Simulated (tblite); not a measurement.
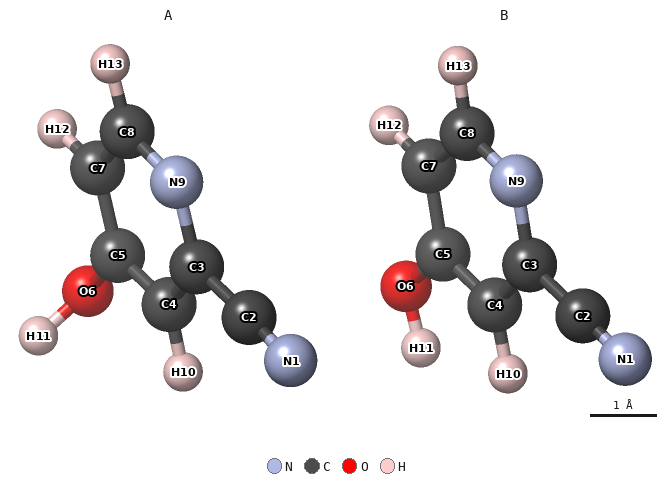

Two geometries of C6H4N2O, drawn at one scale. One is the start of a relaxation, the other its converged end. Style: ball-and-stick. Shown from a free direction.

Computed with GFN2-xTB geometry optimisation, gas phase (tblite). 

**Which one is relaxed?**

Structure B is the relaxed one. Over 45 geometry steps the energy falls by 15.2 kcal/mol. H11 moves most after the best rigid fit: 0.73 Å. By element the largest moves are H 0.73 Å, O 0.30 Å, C 0.17 Å, N 0.13 Å. Some distances before and after: C5–O6 1.407 → 1.347 Å, O6–H11 1.014 → 0.966 Å, N1–C2 1.185 → 1.145 Å, C8–N9 1.358 → 1.319 Å. Bond angles that change, for instance: N9–C8–H13 121.8° → 115.3°, C7–C8–N9 118.8° → 123.9°, C5–C4–H10 116.7° → 121.4°. Among other motions, torsion angles change about C5–O6 by about 75°.

The GFN2-xTB geometry optimisation behind this (13 atoms in its input) took 0.25 s (wall time) on one thread of Arm Neoverse V1, with a peak memory of 0.18 GiB. The host was shared, so the time is rough.
